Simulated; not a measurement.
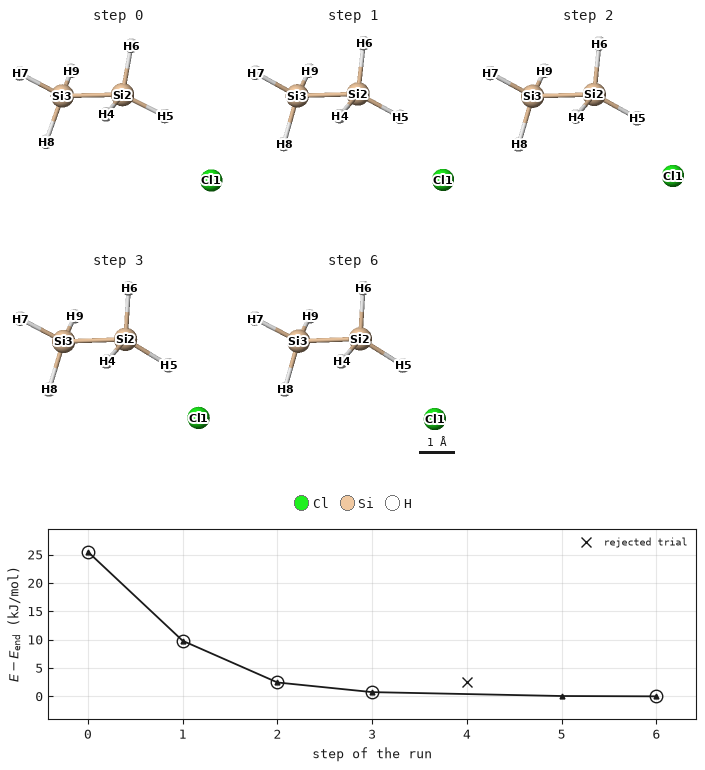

Frames of a relaxation of Si2H6Cl (charge −1), marked on the history of the run. The picture is a ball-and-stick view, seen from a free direction.

The run prepares the start of a later molecular dynamics calculation, from a guessed geometry.

Method: RKS PBE0/def2-SVP.

Input file:
```yaml
crystal:
  periodic: [false, false, false]
  atoms:
    - { symbol: Cl, position_ang: [-0.0053, -0.0088, -3.8704] }
    - { symbol: Si, position_ang: [-0.6944, 0.7335, -0.1483] }
    - { symbol: Si, position_ang: [0.6805, -0.7217, 0.9826] }
    - { symbol: H, position_ang: [-0.224, 2.1095, 0.1134] }
    - { symbol: H, position_ang: [-0.8547, 0.4808, -1.5562] }
    - { symbol: H, position_ang: [-2.015, 0.7185, 0.5233] }
    - { symbol: H, position_ang: [0.8127, -0.4185, 2.4243] }
    - { symbol: H, position_ang: [2.0746, -0.7744, 0.5331] }
    - { symbol: H, position_ang: [0.2258, -2.1189, 0.9983] }
total_charge: -1
basis:
  gaussian: { orbitals: def2-SVP }
hamiltonian:
  xc: pbe0
relax:
  f_tol: 0.02
  max_steps: 40
scf:
  lower_state_search: "off"
output:
  orbitals: {}
```

Command:
```bash
dft run input.yaml --threads 2 --pin off --max-ram 3072MiB --backend cpu --events-out ev --progress --plain --runs-dir out
```

Q: What happens along the run?

A: Over 5 accepted moves (6 points after the start) the energy falls by 25.5 kJ/mol. Largest force component: 1.5 eV/Å at the start, 0.014 eV/Å at the end. The line search rejected the trial step at point 4 of the run, counted from 0. Cl1 moves most after the best rigid fit: 0.38 Å. By element the largest moves are Cl 0.38 Å, H 0.21 Å, Si 0.09 Å. Among the contacts that change: Cl1–H5 2.513 → 1.984 Å, Si2–H5 1.439 → 1.573 Å, Si2–Si3 2.299 → 2.347 Å, Si3–H8 1.466 → 1.500 Å. Among the angles between lasting bonds that change: H5–Si2–H6 110.0° → 121.6°, Si3–Si2–H5 115.9° → 109.6°, Si3–Si2–H6 107.7° → 103.2°. From step 0 to 1: H6 moves most (0.11 Å), energy −15.7 kJ/mol. From step 1 to 2: Cl1 moves most (0.19 Å), energy −7.36 kJ/mol. From step 2 to 3: Cl1 moves most (0.16 Å), energy −1.70 kJ/mol. From step 3 to 6: Cl1 moves most (0.05 Å), energy −0.75 kJ/mol.

Limits of the set-up: the start holds two separate molecules, 2.5 Å apart at their closest, whose relative position is a soft coordinate and is computed without a dispersion correction; the basis has no diffuse functions, which an anion needs.

Cost: the PBE0/def2-SVP relaxation behind this (9 atoms in its input) took 13 s of wall time on 2 threads of Arm Neoverse N1, with a peak memory of 0.14 GiB. The host was shared, so the time is rough. The program was a development build.
